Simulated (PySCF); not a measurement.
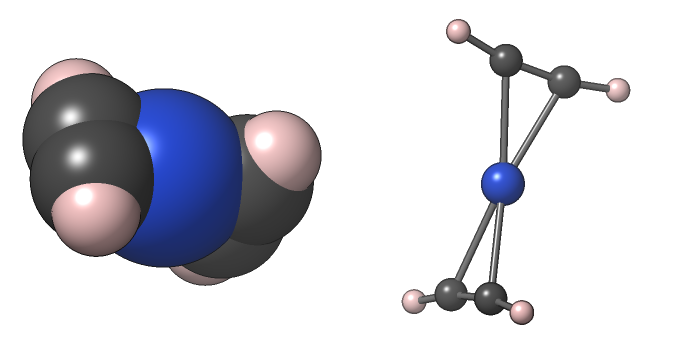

Source: calculation with PySCF.

Two views of one molecule. Colours: copper blue, carbon dark grey, hydrogen pink.

The species has charge +1 and is a spin singlet.

Q: Which formula does it have?

A: C₄H₄Cu⁺, 9 atoms: 4 carbon, 4 hydrogen and 1 copper.

Q: Give a SMILES string for it.

A: [CH]1#[CH]->[Cu+]<-12<-[CH]#[CH]->2

Q: What is the point group of this geometry?

A: D2d.

Q: How many sets of symmetry-equivalent atoms are there?

A: 3: 1 Cu, 4 C, 4 H.

Q: How many bonds of each kind are drawn?

A: 4 C–Cu, 4 C–H, 2 C–C.

Cost: the PBE0-D3(BJ)/def2-SVP geometry optimisation behind this (9 atoms in its input) needed 75 s of wall time on one thread of Arm Neoverse V1, with a peak memory of 0.42 GiB. The host was shared, so the time is rough.
